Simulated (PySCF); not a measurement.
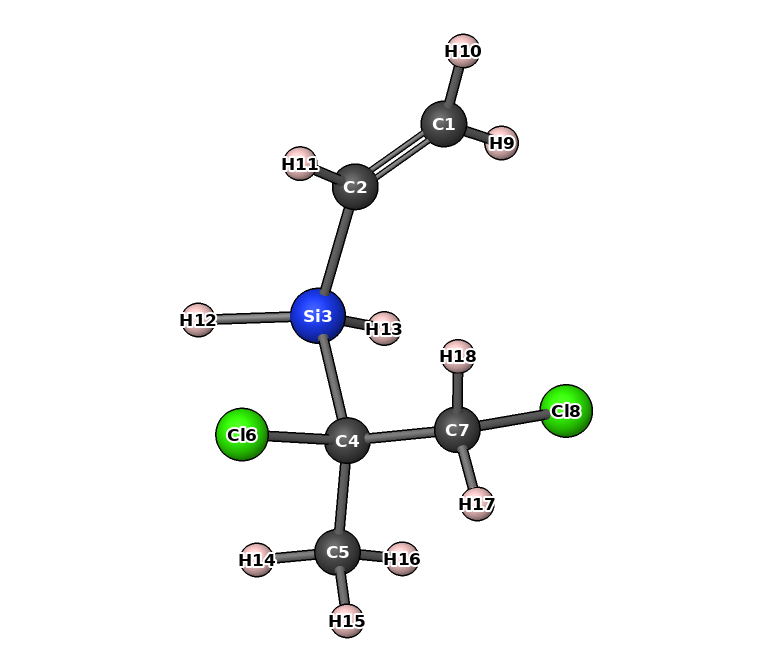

The questions are on isotropic NMR shieldings of the Cl atoms. The computed structure is the end point of a GFN2-xTB optimisation. No frequency run is at hand to confirm it as a minimum. Properties computed with GIAO PBE0/pcSseg-1 NMR shielding, non-relativistic, gas phase (PySCF 2.14.0).

Give the isotropic NMR shieldings of the Cl atoms atom by atom.

```json
{"atom": "Cl6", "σ (ppm)": "733.6"}
{"atom": "Cl8", "σ (ppm)": "844.8"}
```

The geometry is semi-empirical. Around Si such bond lengths and angles can be off by a tenth of an ångström or more and by several degrees, and values that hang on the shape move with them.

The PBE0/pcSseg-1 NMR shielding run behind this (18 atoms in its input) needed 36 s of wall time on one thread of Arm Neoverse V1, with a peak memory of 0.86 GiB. The host was shared with other jobs.
